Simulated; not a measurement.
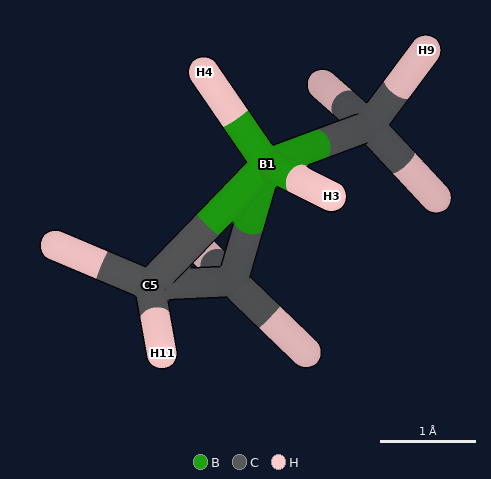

This is the input geometry for a constrained relaxation of C$_{3}$H$_{9}$B. A stick model, seen from a free direction.

The reaction that was planned forms B1–C5, C2–C6 and breaks B1–C2 (atoms numbered from 1 in input order).

These are results of RKS PBE0-D4/def2-SVP, not measurements.

The input:
```yaml
crystal:
  periodic: [false, false, false]
  atoms:
    - {symbol: B, position_ang: [-0.487500, -0.555100, 0.396500]}
    - {symbol: C, position_ang: [0.690300, -1.050000, -0.791800]}
    - {symbol: H, position_ang: [-1.546000, -0.856700, -0.031200]}
    - {symbol: H, position_ang: [-0.118000, -1.066300, 1.394200]}
    - {symbol: C, position_ang: [-0.664900, 1.144900, 0.897600]}
    - {symbol: C, position_ang: [0.196100, 0.985900, -0.186300]}
    - {symbol: H, position_ang: [1.718900, -0.928600, -0.472500]}
    - {symbol: H, position_ang: [0.577000, -0.678300, -1.803600]}
    - {symbol: H, position_ang: [0.503300, -2.123800, -0.837800]}
    - {symbol: H, position_ang: [-0.275100, 1.305000, 1.888200]}
    - {symbol: H, position_ang: [-1.685000, 1.456200, 0.753700]}
    - {symbol: H, position_ang: [1.253600, 1.124100, -0.037800]}
    - {symbol: H, position_ang: [-0.162600, 1.242600, -1.169100]}
basis:
  gaussian: {orbitals: def2-SVP}
hamiltonian: {xc: pbe0, dispersion: d4}
relax: {f_tol: 0.08, max_steps: 120, escape_saddle: false, constraints: [{distance: [0, 4]}, {distance: [1, 5]}, {distance: [0, 1]}]}
```

Question: Predict the outcome.

Answer: H3 moves most after the best rigid fit: 0.055 Å. By element the largest moves are H 0.055 Å, C 0.018 Å, B 0.016 Å. Some distances before and after: B1–H3 1.181 → 1.211 Å, C5–H10 1.077 → 1.091 Å, C2–H7 1.084 → 1.097 Å, C2–H9 1.091 → 1.103 Å. Bond angles that change, for instance: B1–C6–H13 112.1° → 109.6°, B1–C5–H11 109.4° → 107.0°, H3–B1–H4 118.4° → 120.6°. The optimiser took 3 steps. The run took about 18 core-seconds on a shared host.

The structure at the end:

```xyz
13

B    -0.4975   -0.5469    0.3877
C     0.6980   -1.0356   -0.7854
H    -1.5812   -0.8368   -0.0683
H    -0.1058   -1.0547    1.4150
C    -0.6562    1.1510    0.9022
C     0.1906    0.9996   -0.1883
H     1.7384   -0.9199   -0.4569
H     0.5913   -0.6640   -1.8116
H     0.4879   -2.1179   -0.8156
H    -0.2499    1.2803    1.9064
H    -1.7012    1.4298    0.7625
H     1.2678    1.1006   -0.0574
H    -0.1822    1.2143   -1.1903
```

The end point in the same view:

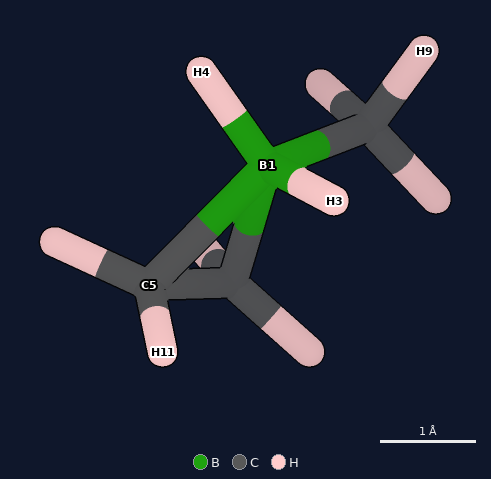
